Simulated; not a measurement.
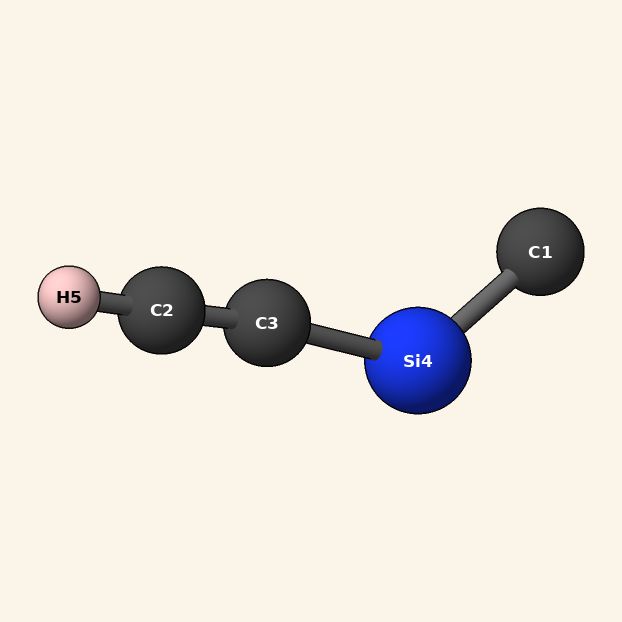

The questions are on Mulliken charges. State: neutral, doublet. The computed structure is the end point of a PBE-D4/def2-SVP optimisation. No frequency run is at hand to confirm it as a minimum. Properties computed with UKS PBE-D4/def2-SVP.

Q: Which atom carries the highest charge (most positive or least negative)?

A: Si4 (0.23 e).

Q: And the lowest?

A: C1, C2 (−0.16 e).

Give the Mulliken charges atom by atom.

```json
{"atom": "C1", "value (e)": "−0.16"}
{"atom": "C2", "value (e)": "−0.16"}
{"atom": "C3", "value (e)": "0.04"}
{"atom": "Si4", "value (e)": "0.23"}
{"atom": "H5", "value (e)": "0.05"}
```

Mulliken values depend strongly on the basis set and can even reverse the polarity of a bond.

Timing: the run behind this (5 atoms in its input) needed 35 s of wall time on 2 threads of AMD EPYC 7R43. The host was shared, and the program was a development build.
